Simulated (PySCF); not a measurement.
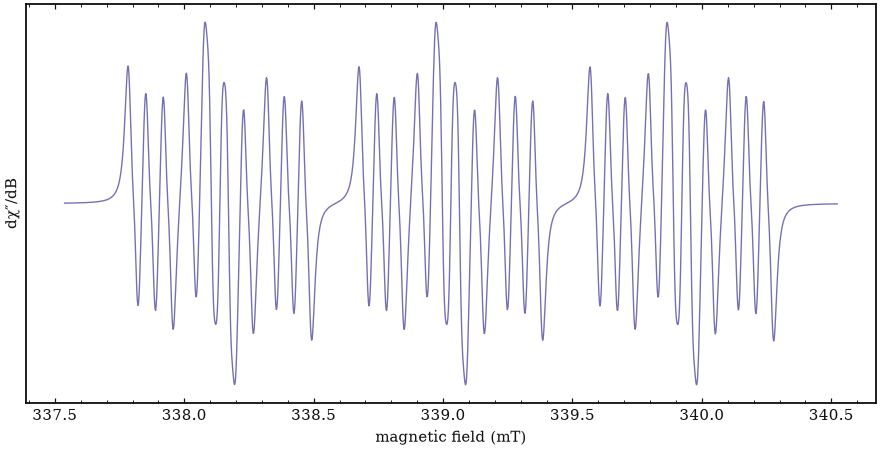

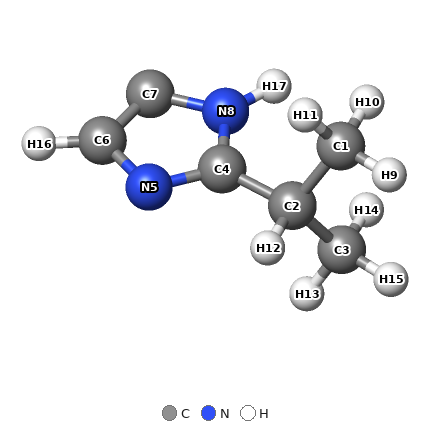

First-order isotropic EPR spectrum (fast tumbling, first derivative) of C₆H₉N₂, SMILES CC(C)c1nc[c][nH]1, doublet at 9.50 GHz, Lorentzian lines of 0.03 mT full width at half height, from computed g and hyperfine couplings (B3LYP/pcH-1 (IGLO-III on C and IGLO-III on N), PySCF, at a PBE0-D3(BJ)/def2-SVP geometry (no frequency check), gas phase); values of one conformer, averaged over methyl-type rotors alone; other conformers aren't averaged in; no vibrational averaging; dilute isotopes left out. The SMILES is one Lewis form and needn't show where the spin sits.

Which couplings does the calculation give? The spectrum shows the sizes of those above the line width, not their signs.

| nuclei | isotope | a (mT) | a (MHz) |
| --- | --- | --- | --- |
| N8 | ¹⁴N | 0.89 | 25.0 |
| H12 | ¹H | 0.31 | 8.7 |
| H17 | ¹H | 0.22 | 6.3 |
| N5 | ¹⁴N | −0.07 | −1.9 |
| H16 | ¹H | −0.02 | −0.5 |

What is the g value, and how wide is the spectrum?

g_iso = 2.0020, which centres the spectrum at 339.0 mT; it spans 2.5 mT.

Timing: the PySCF run behind this (17 atoms in its input) needed 2.2 min of wall time on one thread (processor not recorded).
